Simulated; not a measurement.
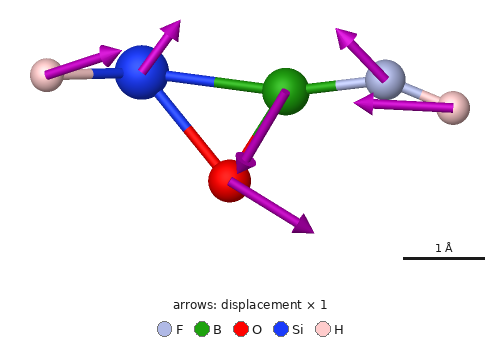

This is a relaxation of BSiH2OF. The starting structure is drawn; purple arrows show the displacements, at their true length. The two geometries are superimposed by the best rigid fit.

The picture is a ball-and-stick view, seen from a free direction.

Theory: RKS PBE-D4/def2-SVP. Settings: force threshold 0.03 eV/Å; at most 250 steps.

Question: What did the optimiser do to the structure, and how much energy did it gain?

Answer: The B atom moves most after the best rigid fit: 1.34 Å. Largest moves by element: B 1.34 Å, H 1.24 Å, O 1.24 Å, F 0.92 Å, Si 0.81 Å. Some distances before and after: O–Si 1.751 → 3.132 Å, B–F 1.307 → 2.508 Å, F–Si 3.173 → 2.226 Å, B–Si 1.887 → 2.045 Å. Bonds break, among them: B–F (1.31 → 2.51 Å), O–Si (1.75 → 3.13 Å). Bond angles that change, for instance: O–B–Si 63.0° → 144.8°, B–Si–H 124.7° → 88.4°. Among other motions, groups turn about B–Si by about 175°. Over 25 accepted moves (27 points after the start) the energy falls by 3.998 eV. Largest force component: 6.6 eV/Å at the start, 0.0063 eV/Å at the end. The line search rejected the trial steps at points 12, 19 of the run, counted from 0. The run took 49 s on 2 threads of Intel Xeon Platinum 8175M @ 2.50GHz, on a shared host.
